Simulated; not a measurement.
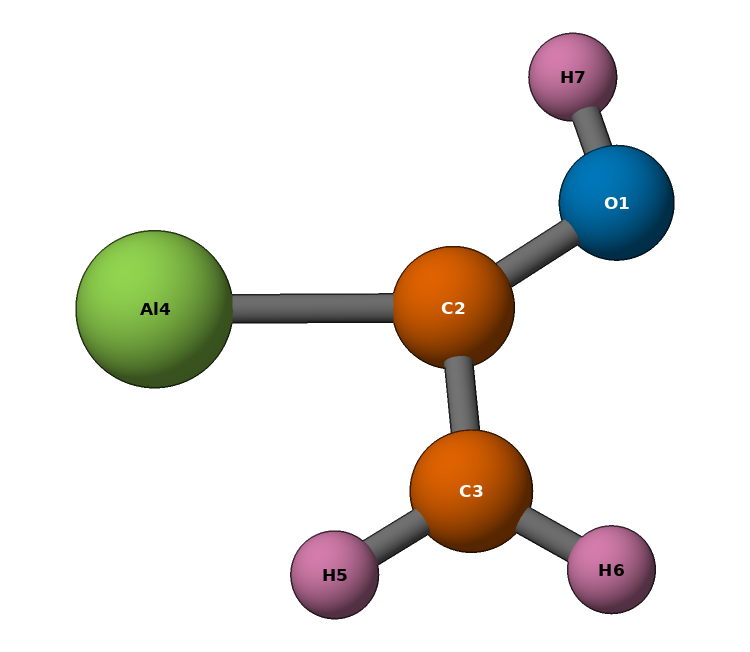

The questions are on Mulliken charges. Computed geometry: PBE-D4/def2-SVP optimisation. No frequency run is at hand to confirm it as a minimum. Properties computed with RKS PBE-D4/def2-SVP.

Give the Mulliken charges atom by atom.

```json
{"atom": "O1", "value (e)": "−0.17"}
{"atom": "C2", "value (e)": "−0.15"}
{"atom": "C3", "value (e)": "−0.14"}
{"atom": "Al4", "value (e)": "0.17"}
{"atom": "H5", "value (e)": "0.05"}
{"atom": "H6", "value (e)": "0.05"}
{"atom": "H7", "value (e)": "0.19"}
```

Mulliken values depend strongly on the basis set and can even reverse the polarity of a bond.

Cost: the run behind this (7 atoms in its input) took 18 s of wall time on 2 threads of Intel Xeon 6975P-C. The host was shared with other jobs. The program was a development build.
